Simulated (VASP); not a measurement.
# Single-point calculation of SnSe

System: SnSe (Imm2, 2 atoms in the cell).
Method: DFT, plane waves, PAW, settings varied from a PBE run (VASP 6.6.1).

The structure was built on a prototype by a generator. The geometry comes from this level: r2SCAN (a point of a series of strains).

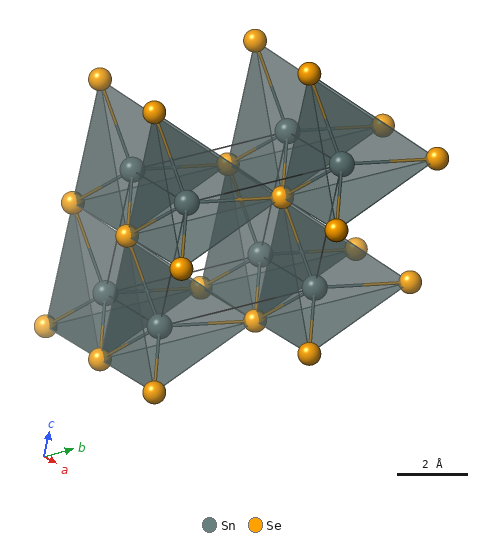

The structure (polyhedral view of the reduced cell, seen slightly off an axis; polyhedra are completed across the faces of the cell).

INCAR:
```
ENCUT = 520.000000
SIGMA = 0.020000
EDIFF = 1.00e-07
PREC = Accurate
IBRION = -1
ISIF = 2
ISMEAR = -1
NBANDS = 17
NSW = 0
LASPH = .TRUE.
LCHARG = .FALSE.
LWAVE = .FALSE.
LREAL = Auto
GGA = RP
NELM = 79
```

KPOINTS:
```
KPOINTS created by Atomic Simulation Environment
0
Gamma
6 6 6
0 0 0
```

POSCAR:
```
Sn Se
 1.0000000000000000
     0.0336398429000000    3.3639842879000001    3.3639842879000001
     3.3639842879000001    0.0336398429000000    3.3639842879000001
     3.3976241308000001    3.3976241308000001    0.0000000000000000
 Sn  Se
   1   1
Cartesian
 -0.0000000000000000 -0.0000000000000000  0.0138765990918354
  1.6988120653999998  1.6988120653999998  1.6681155448581642
```

Hardware: 1 CPU thread, shared host.

Command:
```bash
mpirun -np 1 vasp_std
```

OSZICAR:
```
N       E                     dE             d eps       ncg     rms          rms(c)
DAV:   1     0.132488705176E+03    0.13249E+03   -0.96409E+03  1572   0.128E+03
DAV:   2     0.668196346223E+01   -0.12581E+03   -0.12197E+03  1677   0.313E+02
DAV:   3    -0.712623278483E+01   -0.13808E+02   -0.13632E+02  1930   0.970E+01
DAV:   4    -0.751220367757E+01   -0.38597E+00   -0.38572E+00  1826   0.176E+01
DAV:   5    -0.752436319260E+01   -0.12160E-01   -0.12159E-01  2190   0.304E+00    0.349E+00
DAV:   6    -0.718329176852E+01    0.34107E+00   -0.92028E-01  2236   0.439E+00    0.217E+00
DAV:   7    -0.718425111167E+01   -0.95934E-03   -0.13000E-01  1639   0.152E+00    0.110E+00
DAV:   8    -0.719247822404E+01   -0.82271E-02   -0.18516E-02  1770   0.118E+00    0.136E-01
DAV:   9    -0.719360925589E+01   -0.11310E-02   -0.43235E-03  1770   0.451E-01    0.107E-01
DAV:  10    -0.719456638490E+01   -0.95713E-03   -0.12514E-03  1662   0.206E-01    0.299E-02
DAV:  11    -0.719484127807E+01   -0.27489E-03   -0.44502E-04  1776   0.120E-01    0.965E-03
DAV:  12    -0.719486251555E+01   -0.21237E-04   -0.32704E-05  1717   0.482E-02    0.380E-03
DAV:  13    -0.719486896945E+01   -0.64539E-05   -0.12404E-05  1675   0.190E-02    0.332E-03
DAV:  14    -0.719486950283E+01   -0.53338E-06   -0.85000E-07  1788   0.637E-03    0.488E-04
DAV:  15    -0.719486951320E+01   -0.10374E-07   -0.52169E-08  1479   0.154E-03
   1 F= -.71948695E+01 E0= -.71948566E+01  d E =-.257383E-04
```

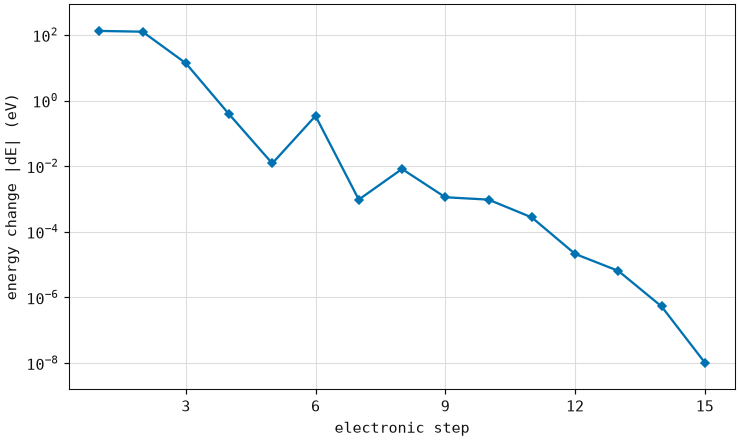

Convergence of the self-consistent field: energy change |dE| against the electronic step. It takes 15 electronic steps. The density is held fixed in the first few steps, and dE rises again when its update begins.

Parts of OUTCAR:
```
k-points           NKPTS =     46   k-points in BZ     NKDIM =     46   number of bands    NBANDS=     17

   NELECT =      20.0000    total number of electrons

   dimension x,y,z NGX =    36 NGY =   36 NGZ =   36
   dimension x,y,z NGXF=    72 NGYF=   72 NGZF=   72

  energy-cutoff  :      520.00
  volume of cell :       76.13
      direct lattice vectors                 reciprocal lattice vectors
     0.033639843  3.363984288  3.363984288    -0.150134621  0.150134621  0.148633274
     3.363984288  0.033639843  3.363984288     0.150134621 -0.150134621  0.148633274
     3.397624131  3.397624131  0.000000000     0.147161658  0.147161658 -0.148633274

 k-points in reciprocal lattice and weights: KPOINTS created by Atomic Simulation Env
   0.00000000  0.00000000  0.00000000       0.005
   0.16666667 -0.00000000  0.00000000       0.019
   0.33333333  0.00000000  0.00000000       0.019
   0.50000000  0.00000000  0.00000000       0.009
   0.16666667  0.16666667  0.00000000       0.009
   0.33333333  0.16666667  0.00000000       0.019
   0.50000000  0.16666667  0.00000000       0.019
  -0.33333333  0.16666667  0.00000000       0.019
  -0.16666667  0.16666667  0.00000000       0.009
   0.33333333  0.33333333  0.00000000       0.009
   0.50000000  0.33333333  0.00000000       0.019
  -0.33333333  0.33333333  0.00000000       0.009
   0.50000000  0.50000000  0.00000000       0.005
   0.00000000  0.00000000  0.16666667       0.019
   0.16666667 -0.00000000  0.16666667       0.019
   0.33333333 -0.00000000  0.16666667       0.037
   0.50000000  0.00000000  0.16666667       0.037
  -0.33333333  0.00000000  0.16666667       0.037
  -0.16666667  0.00000000  0.16666667       0.037
   0.33333333  0.33333333  0.16666667       0.019
   0.50000000  0.33333333  0.16666667       0.037
  -0.33333333  0.33333333  0.16666667       0.037
  -0.16666667  0.33333333  0.16666667       0.019
   0.50000000  0.50000000  0.16666667       0.019
  -0.33333333  0.50000000  0.16666667       0.019
   0.00000000  0.00000000  0.33333333       0.019
   0.16666667  0.00000000  0.33333333       0.037
   0.33333333  0.00000000  0.33333333       0.019
   0.50000000 -0.00000000  0.33333333       0.037
  -0.33333333  0.00000000  0.33333333       0.037
  -0.16666667 -0.00000000  0.33333333       0.037
   0.16666667  0.16666667  0.33333333       0.009
   0.50000000  0.16666667  0.33333333       0.037
  -0.33333333  0.16666667  0.33333333       0.019
   0.50000000  0.50000000  0.33333333       0.019
  -0.33333333  0.50000000  0.33333333       0.037
  -0.16666667  0.50000000  0.33333333       0.019
  -0.33333333 -0.33333333  0.33333333       0.009
   0.00000000  0.00000000  0.50000000       0.009
   0.16666667  0.00000000  0.50000000       0.037
   0.33333333  0.00000000  0.50000000       0.037
   0.50000000 -0.00000000  0.50000000       0.009
   0.16666667  0.16666667  0.50000000       0.019
   0.33333333  0.16666667  0.50000000       0.019
  -0.33333333  0.16666667  0.50000000       0.019
  -0.16666667  0.16666667  0.50000000       0.019

 E-fermi :   3.1648

 k-point     1 :       0.0000    0.0000    0.0000
  band No.  band energies     occupation
      1     -18.7048      2.00000
      2     -18.7048      2.00000
      3     -18.7044      2.00000
      4     -18.6938      2.00000
      5     -18.6936      2.00000
      6     -10.0984      2.00000
      7      -2.1150      2.00000
      8       0.8017      2.00000
      9       0.8376      2.00000
     10       0.8764      2.00000
     11       4.6043      0.00000
     12       4.6435      0.00000
     13       4.6800      0.00000
     14       8.2630      0.00000
     15      10.5943      0.00000
     16      10.5995      0.00000
     17      11.9199      0.00000

 k-point     2 :       0.1667   -0.0000    0.0000
  band No.  band energies     occupation
      1     -18.7057      2.00000
      2     -18.7040      2.00000
      3     -18.7036      2.00000
      4     -18.6937      2.00000
      5     -18.6935      2.00000
      6      -9.9932      2.00000
      7      -2.6838      2.00000
      8       0.6501      2.00000
      9       0.6948      2.00000
     10       1.0700      2.00000
     11       4.7623      0.00000
     12       4.8769      0.00000
     13       4.9167      0.00000
     14       9.1726      0.00000
     15       9.9729      0.00000
     16      10.0355      0.00000
     17      11.4096      0.00000

 k-point     3 :       0.3333    0.0000    0.0000
  band No.  band energies     occupation
      1     -18.7075      2.00000
      2     -18.7025      2.00000
      3     -18.7023      2.00000
      4     -18.6933      2.00000
      5     -18.6930      2.00000
      6      -9.7592      2.00000
      7      -3.5926      2.00000
      8       0.3958      2.00000
      9       0.4345      2.00000
     10       1.0533      2.00000
     11       5.2700      0.00000
     12       5.2808      0.00000
     13       5.7367      0.00000
     14       9.6431      0.00000
     15      10.0949      0.00000
     16      10.2519      0.00000
     17      11.8577      0.00000

 k-point     4 :       0.5000    0.0000    0.0000
  band No.  band energies     occupation
      1     -18.7084      2.00000
      2     -18.7020      2.00000
      3     -18.7018      2.00000
      4     -18.6930      2.00000
      5     -18.6926      2.00000
      6      -9.6271      2.00000
      7      -3.9974      2.00000
      8       0.2860      2.00000
      9       0.3221      2.00000
     10       0.9594      2.00000
     11       5.3768      0.00000
     12       5.4031      0.00000
     13       6.6029      0.00000
     14       9.7460      0.00000
     15      10.7514      0.00000
     16      10.9997      0.00000
     17      11.2634      0.00000

 k-point     5 :       0.1667    0.1667    0.0000
  band No.  band energies     occupation
      1     -18.7069      2.00000
      2     -18.7032      2.00000
      3     -18.7028      2.00000
      4     -18.6940      2.00000
      5     -18.6933      2.00000
      6      -9.9602      2.00000
      7      -2.8281      2.00000
      8       0.4064      2.00000
      9       0.4976      2.00000
     10       1.5911      2.00000
     11       4.0712      0.00000
     12       5.3061      0.00000
     13       5.3444      0.00000
     14       8.9270      0.00000
     15       9.5721      0.00000
     16      10.9048      0.00000
     17      12.5678      0.00000

 [... the levels of 40 k-points are left out ...]

 k-point    46 :      -0.1667    0.1667    0.5000
  band No.  band energies     occupation
      1     -18.7095      2.00000
      2     -18.7013      2.00000
      3     -18.6995      2.00000
      4     -18.6941      2.00000
      5     -18.6926      2.00000
      6      -9.5127      2.00000
      7      -4.1829      2.00000
      8      -0.7223      2.00000
      9      -0.1803      2.00000
     10       2.7936      2.00000
     11       4.9430      0.00000
     12       5.6195      0.00000
     13       6.8657      0.00000
     14       8.7066      0.00000
     15      10.7026      0.00000
     16      11.1853      0.00000
     17      12.7875      0.00000

  Total        0.9354849      0.9354849      0.9290948      0.1138591      0.0000000      0.0000000
  in kB       19.6878792     19.6878792     19.5533954      2.3962385      0.0000000      0.0000000
  external PRESSURE =      19.6430513 kB  Pullay stress =       0.0000000 kB

 POSITION                                       TOTAL-FORCE (eV/Angst)
 -----------------------------------------------------------------------------------
      3.39762      3.39762      0.01388         0.000000      0.000000      0.004882
      1.69881      1.69881      1.66812        -0.000000     -0.000000     -0.004882
 -----------------------------------------------------------------------------------
    total drift:                               -0.000000     -0.000000      0.008092

  FREE ENERGIE OF THE ION-ELECTRON SYSTEM (eV)
  ---------------------------------------------------
  free  energy   TOTEN  =        -7.1948695132 eV

  energy  without entropy=       -7.1948437749  energy(sigma->0) =       -7.19485664
```

Summary:

```json
{"quantity": "outcome", "value": "converged"}
{"quantity": "space group (tolerance 0.01 Å)", "value": "Imm2 (44)"}
{"quantity": "electrons treated", "value": "20"}
{"quantity": "free energy", "value": "−7.1949 eV"}
{"quantity": "Fermi energy", "value": "3.165 eV"}
{"quantity": "band gap", "value": "0.25 eV"}
{"quantity": "pressure", "value": "1.96 GPa"}
{"quantity": "largest force (length of the vector)", "value": "0.005 eV/Å"}
{"quantity": "wall time", "value": "79 s"}
{"quantity": "peak memory", "value": "0.21 GiB"}
```

Settings chosen away from the usual ones: LREAL = Auto; GGA = RP; METAGGA = null; NELM = 79.

Hardware used: one MPI rank of Intel Xeon Platinum 8488C. The machine was shared with other jobs.
